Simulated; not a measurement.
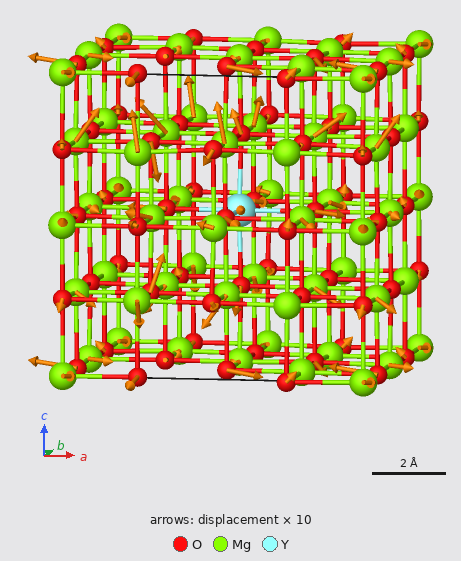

A relaxation of a defect cell of composition O32Mg30Y. The starting structure is drawn; orange arrows show the displacements, magnified 10 times.

The picture is a ball-and-stick view of the cell of the calculation, seen slightly off an axis.

The atoms of the start lie slightly off their symmetric places, so part of the fall in energy undoes that.

Level of theory: DFT, PBEsol, PAW, plane waves. (plane-wave cutoff 420 eV; k-point mesh 1 × 1 × 1; mesh shifted by (0.25, 0.25, 0.25); collinear spin; atoms relaxed in a fixed cell; force threshold 0.03 eV/Å; at most 80 steps)

### Describe the change and its energy.

The largest moves, 0.15 Å, are those of O and Mg atoms. By element the largest moves are Mg 0.15 Å, O 0.14 Å, Y 0.03 Å. The cell doesn't change. Among the contacts that change: Mg–O 2.160 → 1.993 Å, Mg–O 2.173 → 2.022 Å, Mg–O 2.135 → 1.996 Å, Mg–O 2.121 → 1.983 Å. Bond angles that change, for instance: O–Mg–O 89.6° → 101.4°, O–Mg–O 88.4° → 99.0°, O–Mg–O 91.2° → 101.4°. Over 4 geometry steps the energy falls by 2.734 eV per cell of the calculation. The largest force component goes from 2.6 to 0.007 eV/Å. Cost: 8.1 s on 1 × NVIDIA GB200 with 8 threads of Arm Neoverse-V2, peak memory 1.9 GiB.

Limits of the set-up: the periodic images lie only 8.4 Å apart, so the values are limited by the cell's size.
